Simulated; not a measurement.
# How bonds meet in amorphous 92TeO₂–8Bi₂O₃ (mol %)

Amorphous 92TeO₂–8Bi₂O₃ (mol %) at 5.25 g/cm³. 120 atoms were held at 1800 K for 1 ps with the machine-learned potential MACE-MP-0b2 and cooled to 300 K within 6.6 ps, a quench that leaves the atoms little time to order. After that cell and atoms were relaxed with PBE, which took the density from 5.69 to 5.25 g/cm³.

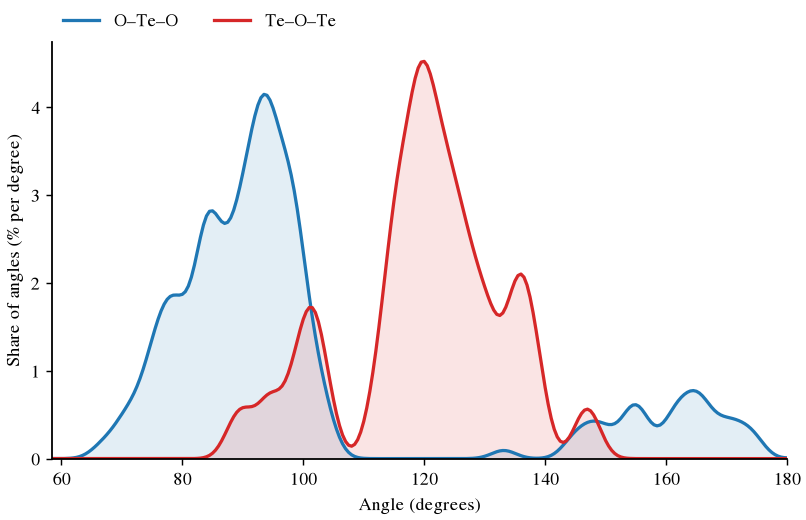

The O–Te–O angles average 100.8° with a standard deviation of 27.6°; 16 of the 35 Te atoms have four neighbours, 10 three and 9 five, counted to 2.6 Å. The Te–O–Te angles average 120.0° with a standard deviation of 13.0°. The curves are smoothed by 2°.

Values given without a source come from calculations.

The run (cell relaxation, PBE, Bi6Te35O79, 120 atoms, k-mesh 1×1×1, cutoff 420 eV) took 13 min on 8 threads of Arm Neoverse V1, shared host.
